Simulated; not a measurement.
# Geometry relaxation, with input and output: Bi13Sb3 (part 1 of 3)

- system: Bi13Sb3 (P1, 16 atoms in the cell)
- method: DFT PBE+D3(BJ), scalar-relativistic, plane waves, PAW, no spin polarisation

The structure was built on a prototype by a generator; it need not be a known phase. Figures and captions count atoms from 1; the log counts them from 0 in places.

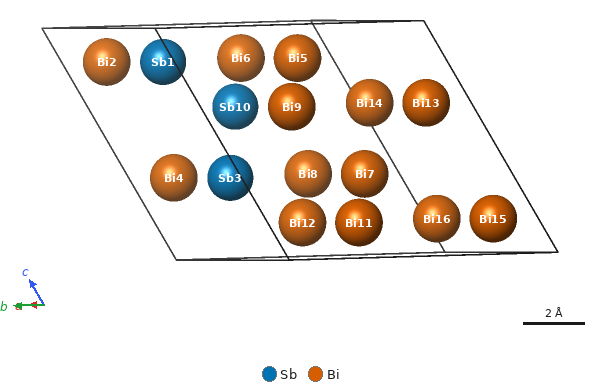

The structure as given in the input (spheres-only view of the cell of the calculation, set on other vectors, seen at an oblique angle; atoms are numbered from 1 in the order of the input).

**Results in brief**

| quantity | value |
| --- | --- |
| outcome | converged |
| space group (tolerance 0.01 Å) | P1 (1) |
| electrons treated | 240 |
| free energy | −180615.7610 eV |
| Fermi energy | 9.965 eV |
| gap on the k-point mesh | none (metallic) |
| pressure | 0.02 GPa |
| final volume | 539.99 Å³ |
| largest force (length of the vector) at the end | 0.003 eV/Å |
| final cell | a = 8.993 Å, b = 8.992 Å, c = 9.303 Å, α = 61.00°, β = 61.06°, γ = 59.99° |
| hardware | 4 threads of Intel Xeon @ 2.70GHz, 189 GiB of memory available, shared host |
| wall time | 36 min (CPU time 2.4 h) |
| peak memory | 5.7 GiB |

**Remarks**

Spin–orbit coupling is left out, which matters for Bi.

**Input**
```yaml
crystal:
  lattice:
    - [8.98743541, 0.0, 0.0]
    - [4.4937177, -7.78334738, 0.0]
    - [4.4937177, -2.59444913, -7.80430444]
  atoms:
    - { symbol: Sb, position: [0.117, 0.617, 0.149] }
    - { symbol: Bi, position: [0.117, 0.117, 0.149] }
    - { symbol: Sb, position: [0.117, 0.617, 0.649] }
    - { symbol: Bi, position: [0.117, 0.117, 0.649] }
    - { symbol: Bi, position: [0.617, 0.617, 0.149] }
    - { symbol: Bi, position: [0.617, 0.117, 0.149] }
    - { symbol: Bi, position: [0.617, 0.617, 0.649] }
    - { symbol: Bi, position: [0.617, 0.117, 0.649] }
    - { symbol: Bi, position: [0.383, 0.883, 0.351] }
    - { symbol: Sb, position: [0.383, 0.383, 0.351] }
    - { symbol: Bi, position: [0.383, 0.883, 0.851] }
    - { symbol: Bi, position: [0.383, 0.383, 0.851] }
    - { symbol: Bi, position: [0.883, 0.883, 0.351] }
    - { symbol: Bi, position: [0.883, 0.383, 0.351] }
    - { symbol: Bi, position: [0.883, 0.883, 0.851] }
    - { symbol: Bi, position: [0.883, 0.383, 0.851] }
basis:
  ecutwfc: 420
kpoints:
  mp_grid: { grid: [6, 6, 6] }
hamiltonian:
  xc: pbe
  dispersion: d3bj
scf:
  occupations: { method: gaussian, width: 0.1 }
output:
  forces: true
  stress: true
  eigenvalues: true
  write_density: true
  write_potential: true
  elf: true
  volumetric_format: npy
relax:
  adjacent_minimum: "off"
  f_tol: 0.005
  max_steps: 80
  cell: { stress_tol: 0.05 }
```

Launch command:
```bash
dft run input.yaml --threads 4 --pin off --max-ram 10240MiB --backend cpu --events-out ev --progress --plain --runs-dir out
```

**Log**
```
Engine: dft, x86_64-unknown-linux-gnu
Pseudopotentials: kind: paw
Pseudopotential: Sb, paw, valence charge 15, recommended cutoff 420 eV (normal), Sb.paw
Pseudopotential: Bi, paw, valence charge 15, recommended cutoff 420 eV (normal), Bi.paw
Functional definition: PBE
  parameter kappa = 0.804
  parameter beta = 0.06672455060314922
  exchange = pbe_x(kappa = kappa, mu = beta*pi^2/3)
  correlation = pbe_c(beta = beta)
Crystal: 16 atoms, lattice volume = 545.929 Å³
Basis set: ecut = 420 eV, 10647 PW (Γ), exchange–correlation on 128×128×128 points (8 copies of the dense FFT grid, shifted against one another)
Bands: 144, of which v1, the nominal top of the filled ones, is band 120 counted from 1 (119 counted from 0)
Symmetry: 1 space group operations
Space group: P1 (ITA 1), of the structure as read, at distance tolerance 8.2e-5 Å
k-points: 112 of 216 (time reversal used)
Non-local potential: Sb, projectors of the file, l = 0: 2, l = 1: 2, l = 2: 2, l = 3: 2
Non-local potential: Bi, projectors of the file, l = 0: 2, l = 1: 2, l = 2: 2, l = 3: 2
PAW form: soft (Blöchl's): semilocal exchange-correlation on the pseudo side does not see the compensation charge
PAW one-centre angular grid: Sb, 590 points (default); XC on 64 Gauss nodes
PAW one-centre angular grid: Bi, 590 points (default); XC on 64 Gauss nodes
Initial density: superposition of atomic densities (neutral atoms: chi_scale 0, normalization atom), corrected by the library's trained network
Initial wavefunctions: pseudopotential atomic-orbital guess
Functional: x = pbe(κ = 0.804, μ = 0.2195149727645171), c = pbe(β = 0.06672455060314922)
SCF iter   1: F=—  HF=-180615.624664 eV  |F-HF|=—  |Δ(HF+E_count)|=         —  Δρ=1.49e-3  dr2=1.91e-2  ethr=1.77e-3  ⟨swp⟩=6.7  Hψ=68507  notcnv=0  defer=69
preconditioner: auto → Kerker (q_TF=auto, 2.379 Å⁻¹)  [metal: Δε(μ)=0.076 eV  Ē_g=18.824 eV  σ=0.100 eV  W_gap=0.40  n_scr=118 (ndim 8)  ℏωp=23.0 eV  f_vac=0.003  D(μ)=1.53/eV (n_scr^D=0)]
SCF iter   2: F=—  HF=-180615.621001 eV  |F-HF|=—  |Δ(HF+E_count)|=   3.66e-3  Δρ=8.65e-4  dr2=6.90e-3  ethr=7.97e-6  ⟨swp⟩=2.2  Hψ=29594  notcnv=0  defer=86
SCF iter   3: F=—  HF=-180615.621066 eV  |F-HF|=—  |Δ(HF+E_count)|=   6.54e-5  Δρ=2.21e-4  dr2=6.71e-4  ethr=2.87e-6  ⟨swp⟩=3.0  Hψ=27801  notcnv=0  defer=86
SCF iter   4: F=—  HF=-180615.620978 eV  |F-HF|=—  |Δ(HF+E_count)|=   8.86e-5  Δρ=7.91e-5  dr2=1.58e-4  ethr=2.79e-7  ⟨swp⟩=2.0  Hψ=27648  notcnv=0  defer=86
SCF iter   5: F=—  HF=-180615.620956 eV  |F-HF|=—  |Δ(HF+E_count)|=   2.18e-5  Δρ=3.74e-5  dr2=2.09e-5  ethr=6.59e-8  ⟨swp⟩=2.0  Hψ=16889  notcnv=0  defer=86
SCF iter   6: F=—  HF=-180615.620668 eV  |F-HF|=—  |Δ(HF+E_count)|=   2.88e-4  Δρ=1.01e-5  dr2=9.49e-7  ethr=8.71e-9  ⟨swp⟩=2.0  Hψ=17948  notcnv=0  defer=86
SCF iter   7: F=—  HF=-180615.620668 eV  |F-HF|=—  |Δ(HF+E_count)|=   5.12e-7  Δρ=3.97e-6  dr2=1.31e-7  ethr=3.95e-10  ⟨swp⟩=2.0  Hψ=27621  notcnv=0  defer=86
SCF iter   8: F=-180615.620668 eV  HF=-180615.620668 eV  |F-HF|=2.50e-9  |Δ(HF+E_count)|=   4.07e-8  Δρ=1.16e-6  dr2=1.98e-8  ethr=4.17e-11  ⟨swp⟩=15.4  Hψ=126716  notcnv=0
SCF 1 converged in 8 iterations: F = -180615.620668 eV  dr2 = 1.98e-8
  greatest PAW one-centre occupation: 0.996 electrons in one spin orbital (limit 2), on the Sb atom at site 9 (counted from 0), in its partial waves of l = 2
relax step   1: F+E_penalty+E_count = -180615.62066807 eV  Δ(F+E_penalty+E_count) = +0.000e0 eV  max|allowed force component| = 4.298e-1 eV/Å  Δτ_max = 0.0000 Å  P = +0.189 GPa  Ω = 545.929 Å³  (8 SCF iters, dr2 threshold 1.00e-7 eV, accepted)
Crystal: 16 atoms, lattice volume = 546.180 Å³
Basis set: ecut = 420 eV, 10641 PW (Γ), exchange–correlation on 128×128×128 points (8 copies of the dense FFT grid, shifted against one another)
Initial density: handed on by an earlier stage of this run
Initial wavefunctions: those handed on with the density
iter 1 solved again at ethr=1.35e-5 eV; its pass at ethr=3.10e-3 eV (dr2=3.25e-2 eV) is discarded
SCF iter   1: F=—  HF=-180615.605692 eV  |F-HF|=—  |Δ(HF+E_count)|=         —  Δρ=2.57e-3  dr2=3.32e-2  ethr=1.35e-5  ⟨swp⟩=2.5  Hψ=83601  notcnv=0  defer=1
preconditioner: auto → Kerker (q_TF=auto, 2.379 Å⁻¹)  [metal: Δε(μ)=0.077 eV  Ē_g=18.768 eV  σ=0.100 eV  W_gap=0.41  n_scr=118 (ndim 8)  ℏωp=23.0 eV  f_vac=0.003  D(μ)=2.23/eV (n_scr^D=8)]
SCF iter   2: F=—  HF=-180615.604376 eV  |F-HF|=—  |Δ(HF+E_count)|=   1.32e-3  Δρ=1.59e-3  dr2=1.57e-2  ethr=1.35e-5  ⟨swp⟩=1.0  Hψ=16172  notcnv=0
SCF iter   3: F=—  HF=-180615.603690 eV  |F-HF|=—  |Δ(HF+E_count)|=   6.85e-4  Δρ=2.63e-4  dr2=1.52e-3  ethr=6.56e-6  ⟨swp⟩=2.0  Hψ=18962  notcnv=0
SCF iter   4: F=—  HF=-180615.603268 eV  |F-HF|=—  |Δ(HF+E_count)|=   4.22e-4  Δρ=1.19e-4  dr2=2.94e-4  ethr=6.33e-7  ⟨swp⟩=2.0  Hψ=18894  notcnv=0
SCF iter   5: F=—  HF=-180615.603260 eV  |F-HF|=—  |Δ(HF+E_count)|=   8.66e-6  Δρ=4.20e-5  dr2=2.24e-5  ethr=1.23e-7  ⟨swp⟩=2.0  Hψ=29502  notcnv=0
SCF iter   6: F=—  HF=-180615.603263 eV  |F-HF|=—  |Δ(HF+E_count)|=   2.88e-6  Δρ=1.60e-5  dr2=3.39e-6  ethr=9.32e-9  ⟨swp⟩=2.0  Hψ=29542  notcnv=0
SCF iter   7: F=-180615.603263 eV  HF=-180615.603263 eV  |F-HF|=5.94e-9  |Δ(HF+E_count)|=   7.45e-7  Δρ=5.34e-6  dr2=3.97e-7  ethr=6.67e-10  ⟨swp⟩=15.1  Hψ=140755  notcnv=0
SCF 2 converged in 7 iterations: F = -180615.603263 eV  dr2 = 3.97e-7
relax step   2: F+E_penalty+E_count = -180615.60326329 eV  Δ(F+E_penalty+E_count) = +1.740e-2 eV  max|allowed force component| = 5.045e-1 eV/Å  Δτ_max = 0.1107 Å  P = -0.485 GPa  Ω = 546.180 Å³  energy of the carried Pulay correction = -4.744e-5 eV  (7 SCF iters, dr2 threshold 1.60e-6 eV, rejected (line search))
Crystal: 16 atoms, lattice volume = 544.398 Å³
Basis set: ecut = 420 eV, 10621 PW (Γ), exchange–correlation on 128×128×128 points (8 copies of the dense FFT grid, shifted against one another)
iter 1 solved again at ethr=3.80e-6 eV; its pass at ethr=3.10e-3 eV (dr2=9.12e-3 eV) is discarded
SCF iter   1: F=—  HF=-180615.755501 eV  |F-HF|=—  |Δ(HF+E_count)|=         —  Δρ=1.29e-3  dr2=9.10e-3  ethr=3.80e-6  ⟨swp⟩=2.6  Hψ=86340  notcnv=0
preconditioner: auto → Kerker (q_TF=auto, 2.380 Å⁻¹)  [metal: Δε(μ)=0.060 eV  Ē_g=18.815 eV  σ=0.100 eV  W_gap=0.30  n_scr=118 (ndim 8)  ℏωp=23.1 eV  f_vac=0.001  D(μ)=1.75/eV (n_scr^D=0)]
SCF iter   2: F=—  HF=-180615.755095 eV  |F-HF|=—  |Δ(HF+E_count)|=   4.05e-4  Δρ=8.03e-4  dr2=4.59e-3  ethr=3.79e-6  ⟨swp⟩=1.0  Hψ=16150  notcnv=0
SCF iter   3: F=—  HF=-180615.754751 eV  |F-HF|=—  |Δ(HF+E_count)|=   3.45e-4  Δρ=1.40e-4  dr2=4.33e-4  ethr=1.91e-6  ⟨swp⟩=2.0  Hψ=19250  notcnv=0
SCF iter   4: F=—  HF=-180615.754732 eV  |F-HF|=—  |Δ(HF+E_count)|=   1.88e-5  Δρ=5.38e-5  dr2=6.47e-5  ethr=1.81e-7  ⟨swp⟩=2.0  Hψ=18350  notcnv=0
SCF iter   5: F=—  HF=-180615.754731 eV  |F-HF|=—  |Δ(HF+E_count)|=   1.20e-6  Δρ=2.02e-5  dr2=4.62e-6  ethr=2.69e-8  ⟨swp⟩=2.2  Hψ=28159  notcnv=0
SCF iter   6: F=—  HF=-180615.754399 eV  |F-HF|=—  |Δ(HF+E_count)|=   3.32e-4  Δρ=7.32e-6  dr2=6.05e-7  ethr=1.93e-9  ⟨swp⟩=2.0  Hψ=29537  notcnv=0
SCF iter   7: F=—  HF=-180615.754399 eV  |F-HF|=—  |Δ(HF+E_count)|=   1.31e-7  Δρ=2.62e-6  dr2=8.18e-8  ethr=2.52e-10  ⟨swp⟩=2.0  Hψ=29537  notcnv=0
SCF iter   8: F=—  HF=-180615.754399 eV  |F-HF|=—  |Δ(HF+E_count)|=   2.17e-8  Δρ=9.11e-7  dr2=8.99e-9  ethr=3.41e-11  ⟨swp⟩=2.0  Hψ=29537  notcnv=0
SCF iter   9: F=—  HF=-180615.754399 eV  |F-HF|=—  |Δ(HF+E_count)|=   3.75e-9  Δρ=2.76e-7  dr2=8.09e-10  ethr=3.75e-12  ⟨swp⟩=2.0  Hψ=20578  notcnv=0
SCF iter  10: F=-180615.754399 eV  HF=-180615.754399 eV  |F-HF|=0.00e0  |Δ(HF+E_count)|=  2.91e-10  Δρ=9.36e-8  dr2=9.79e-11  ethr=1.00e-12  ⟨swp⟩=10.5  Hψ=94687  notcnv=0
SCF 3 converged in 10 iterations: F = -180615.754399 eV  dr2 = 9.79e-11
relax step   3: F+E_penalty+E_count = -180615.75439881 eV  Δ(F+E_penalty+E_count) = -1.337e-1 eV  max|allowed force component| = 4.813e-2 eV/Å  Δτ_max = 0.0545 Å  P = -0.203 GPa  Ω = 544.398 Å³  energy of the carried Pulay correction = +2.905e-4 eV  (10 SCF iters, accepted)
Crystal: 16 atoms, lattice volume = 537.428 Å³
Basis set: ecut = 420 eV, 10529 PW (Γ), exchange–correlation on 128×128×128 points (8 copies of the dense FFT grid, shifted against one another)
iter 1 solved again at ethr=3.36e-6 eV; its pass at ethr=3.10e-3 eV (dr2=8.05e-3 eV) is discarded
SCF iter   1: F=—  HF=-180615.749490 eV  |F-HF|=—  |Δ(HF+E_count)|=         —  Δρ=1.42e-3  dr2=8.13e-3  ethr=3.36e-6  ⟨swp⟩=2.7  Hψ=91120  notcnv=0
preconditioner: auto → Kerker (q_TF=auto, 2.385 Å⁻¹)  [metal: Δε(μ)=0.049 eV  Ē_g=18.829 eV  σ=0.100 eV  W_gap=0.26  n_scr=118 (ndim 8)  ℏωp=23.2 eV  f_vac=0.001  D(μ)=1.70/eV (n_scr^D=0)]
SCF iter   2: F=—  HF=-180615.749341 eV  |F-HF|=—  |Δ(HF+E_count)|=   1.49e-4  Δρ=8.70e-4  dr2=3.23e-3  ethr=3.36e-6  ⟨swp⟩=1.0  Hψ=16150  notcnv=0
SCF iter   3: F=—  HF=-180615.749491 eV  |F-HF|=—  |Δ(HF+E_count)|=   1.51e-4  Δρ=1.10e-4  dr2=1.02e-4  ethr=1.35e-6  ⟨swp⟩=2.3  Hψ=21793  notcnv=0
SCF iter   4: F=—  HF=-180615.749168 eV  |F-HF|=—  |Δ(HF+E_count)|=   3.23e-4  Δρ=3.72e-5  dr2=1.41e-5  ethr=4.27e-8  ⟨swp⟩=2.9  Hψ=29326  notcnv=0
SCF iter   5: F=—  HF=-180615.749168 eV  |F-HF|=—  |Δ(HF+E_count)|=   8.95e-8  Δρ=1.07e-5  dr2=1.95e-6  ethr=5.86e-9  ⟨swp⟩=2.0  Hψ=19861  notcnv=0
SCF iter   6: F=—  HF=-180615.749168 eV  |F-HF|=—  |Δ(HF+E_count)|=   2.88e-8  Δρ=4.58e-6  dr2=3.11e-7  ethr=8.12e-10  ⟨swp⟩=2.0  Hψ=29556  notcnv=0
SCF iter   7: F=-180615.749168 eV  HF=-180615.749168 eV  |F-HF|=1.25e-8  |Δ(HF+E_count)|=   1.30e-8  Δρ=1.50e-6  dr2=3.43e-8  ethr=1.11e-10  ⟨swp⟩=13.5  Hψ=120173  notcnv=0
SCF 4 converged in 7 iterations: F = -180615.749168 eV  dr2 = 3.43e-8
relax step   4: F+E_penalty+E_count = -180615.74916840 eV  Δ(F+E_penalty+E_count) = +5.230e-3 eV  max|allowed force component| = 8.353e-2 eV/Å  Δτ_max = 0.0740 Å  P = +0.041 GPa  Ω = 537.428 Å³  energy of the carried Pulay correction = +1.623e-3 eV  (7 SCF iters, dr2 threshold 2.66e-7 eV, rejected (line search))
Crystal: 16 atoms, lattice volume = 540.474 Å³
Basis set: ecut = 420 eV, 10577 PW (Γ), exchange–correlation on 128×128×128 points (8 copies of the dense FFT grid, shifted against one another)
iter 1 solved again at ethr=2.24e-6 eV; its pass at ethr=3.10e-3 eV (dr2=5.38e-3 eV) is discarded
SCF iter   1: F=—  HF=-180615.762369 eV  |F-HF|=—  |Δ(HF+E_count)|=         —  Δρ=1.12e-3  dr2=5.24e-3  ethr=2.24e-6  ⟨swp⟩=3.1  Hψ=82034  notcnv=0  defer=1
preconditioner: auto → Kerker (q_TF=auto, 2.383 Å⁻¹)  [metal: Δε(μ)=0.067 eV  Ē_g=18.831 eV  σ=0.100 eV  W_gap=0.34  n_scr=118 (ndim 8)  ℏωp=23.1 eV  f_vac=0.001  D(μ)=1.65/eV (n_scr^D=0)]
SCF iter   2: F=—  HF=-180615.762252 eV  |F-HF|=—  |Δ(HF+E_count)|=   1.17e-4  Δρ=6.88e-4  dr2=2.02e-3  ethr=2.19e-6  ⟨swp⟩=1.0  Hψ=16194  notcnv=0
SCF iter   3: F=—  HF=-180615.762347 eV  |F-HF|=—  |Δ(HF+E_count)|=   9.50e-5  Δρ=8.77e-5  dr2=6.41e-5  ethr=8.40e-7  ⟨swp⟩=2.5  Hψ=23948  notcnv=0
SCF iter   4: F=—  HF=-180615.762351 eV  |F-HF|=—  |Δ(HF+E_count)|=   4.19e-6  Δρ=3.17e-5  dr2=9.53e-6  ethr=2.67e-8  ⟨swp⟩=2.9  Hψ=29426  notcnv=0
SCF iter   5: F=—  HF=-180615.762025 eV  |F-HF|=—  |Δ(HF+E_count)|=   3.26e-4  Δρ=8.98e-6  dr2=1.50e-6  ethr=3.97e-9  ⟨swp⟩=2.0  Hψ=18771  notcnv=0
SCF iter   6: F=—  HF=-180615.762025 eV  |F-HF|=—  |Δ(HF+E_count)|=   2.52e-8  Δρ=3.61e-6  dr2=2.10e-7  ethr=6.24e-10  ⟨swp⟩=2.0  Hψ=18814  notcnv=0
SCF iter   7: F=—  HF=-180615.762025 eV  |F-HF|=—  |Δ(HF+E_count)|=   9.95e-9  Δρ=1.33e-6  dr2=1.94e-8  ethr=8.76e-11  ⟨swp⟩=2.0  Hψ=29301  notcnv=0
SCF iter   8: F=—  HF=-180615.762025 eV  |F-HF|=—  |Δ(HF+E_count)|=   2.04e-9  Δρ=4.51e-7  dr2=2.69e-9  ethr=8.07e-12  ⟨swp⟩=2.0  Hψ=29519  notcnv=0
SCF iter   9: F=—  HF=-180615.762025 eV  |F-HF|=—  |Δ(HF+E_count)|=  3.20e-10  Δρ=1.91e-7  dr2=4.33e-10  ethr=1.12e-12  ⟨swp⟩=2.0  Hψ=29520  notcnv=0
SCF iter  10: F=-180615.762025 eV  HF=-180615.762025 eV  |F-HF|=0.00e0  |Δ(HF+E_count)|=  8.73e-11  Δρ=6.76e-8  dr2=6.73e-11  ethr=1.00e-12  ⟨swp⟩=9.1  Hψ=84298  notcnv=0
SCF 5 converged in 10 iterations: F = -180615.762025 eV  dr2 = 6.73e-11
relax step   5: F+E_penalty+E_count = -180615.76202482 eV  Δ(F+E_penalty+E_count) = -7.626e-3 eV  max|allowed force component| = 5.624e-3 eV/Å  Δτ_max = 0.0217 Å  P = -0.028 GPa  Ω = 540.474 Å³  energy of the carried Pulay correction = +1.039e-3 eV  (10 SCF iters, accepted)
Crystal: 16 atoms, lattice volume = 539.988 Å³
Basis set: ecut = 420 eV, 10559 PW (Γ), exchange–correlation on 128×128×128 points (8 copies of the dense FFT grid, shifted against one another)
iter 1 solved again at ethr=1.38e-8 eV; its pass at ethr=3.10e-3 eV (dr2=3.30e-5 eV) is discarded
```
